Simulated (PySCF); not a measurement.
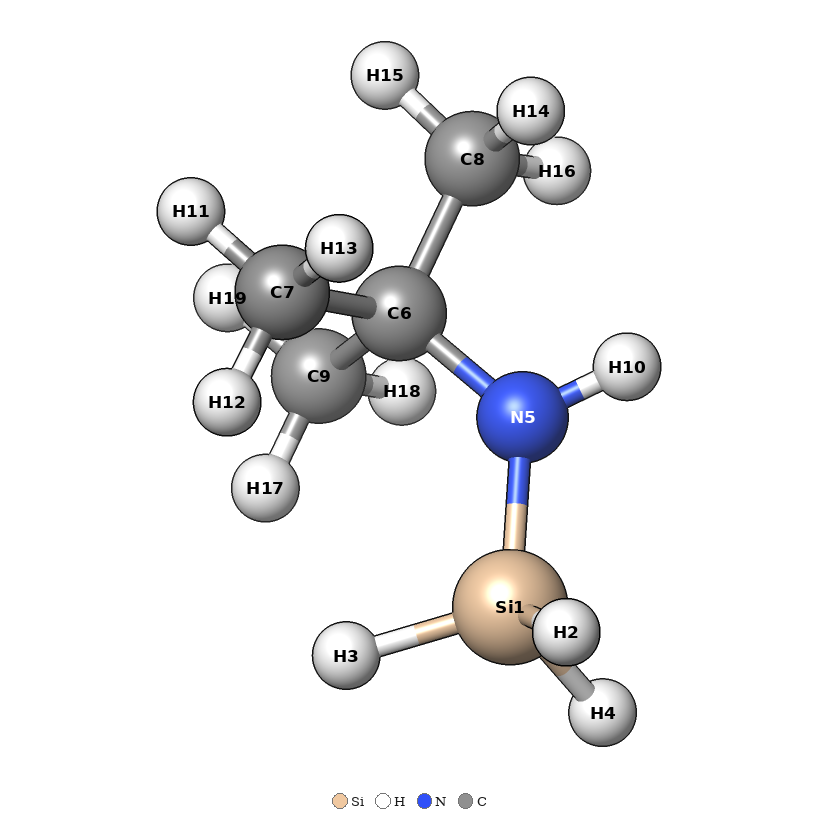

The geometry was computed by an optimisation with PBE0-D3(BJ)/def2-SVP. No frequency run is at hand to confirm it as a minimum. Electric field gradients from the ground-state density, B3LYP/pcJ-1 (PySCF 2.14.0), non-relativistic apart from any core potentials.

Give the largest field-gradient component, the quadrupole coupling constant and the asymmetry for 14N at N5 (Q = 20.44 mb).

```tsv
atom	V_zz (a.u.)	e²qQ/h (MHz)	η
N5	−1.166	−5.60	0.32
```

Run time: the B3LYP/pcJ-1 indirect spin-spin coupling run behind this (19 atoms in its input) needed 90 s of wall time on one thread of Arm Neoverse V1, with a peak memory of 1.3 GiB. The host was shared, so the time is rough.
